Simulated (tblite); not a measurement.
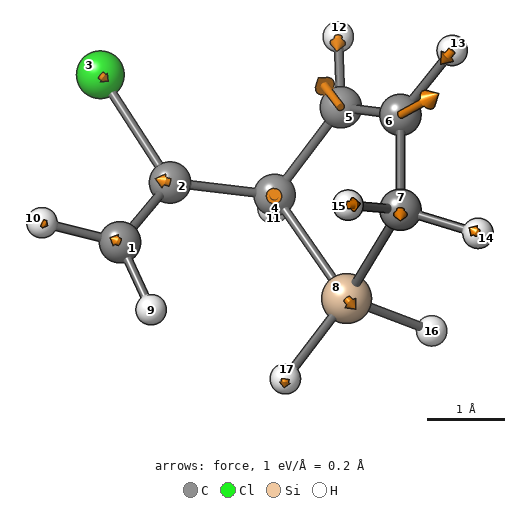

Starting geometry of C$_{6}$H$_{9}$ClSi with the computed forces as orange arrows. A ball-and-stick model, seen at a tilt.

All numbers below come from GFN2-xTB geometry optimisation, gas phase in tblite 0.8.0. 

> What follows when this structure is relaxed?

It isn't relaxed: the largest force vector, on C5, is 4.10 eV/Å. The final displacements have little in common with the starting forces (cosine between the two patterns 0.10). The energy falls by 0.593 eV in 155 geometry steps. Cl3 moves most after the best rigid fit: 2.93 Å. Largest moves by element: Cl 2.93 Å, H 2.52 Å, C 0.98 Å, Si 0.19 Å. Some distances before and after: C4–Si8 1.867 → 1.930 Å, C2–Cl3 1.795 → 1.742 Å, C5–H12 1.128 → 1.080 Å, C5–C6 1.278 → 1.321 Å. Among the angles between lasting bonds that change: C7–Si8–H16 106.8° → 113.6°, C6–C7–Si8 98.6° → 104.8°, H14–C7–H15 111.7° → 106.0°. Among other motions, torsion angles change about C2–C4 by about 105°, C4–Si8 by about 30°, C7–Si8 by about 30°. Cost: 1.2 s on 1 thread of Intel(R) Xeon(R) 6975P-C, on a shared host.
